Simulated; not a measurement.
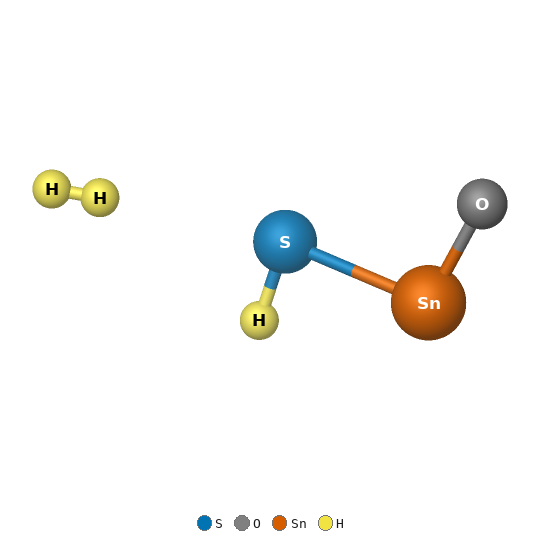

Source: calculation with the program.

The picture shows a molecular structure as a ball-and-stick model.

The species has charge −1 and is a spin singlet.

What is the molecular formula?

H3OSSn(-), 6 atoms: 3 hydrogen, 1 oxygen, 1 sulfur and 1 tin. Judged by distances it falls into 2 fragments: HOSSn, H2.

How many bonds of each kind are drawn?

1 O–Sn, 1 S–Sn, 1 S–H, 1 H–H. Sticks follow a distance rule.

Timing: the PBE0-D4/def2-TZVPD run behind this (6 atoms in its input) took 97 s of wall time on 2 threads of Arm Neoverse V1. The host was shared, so the time is rough. The program was a development build.
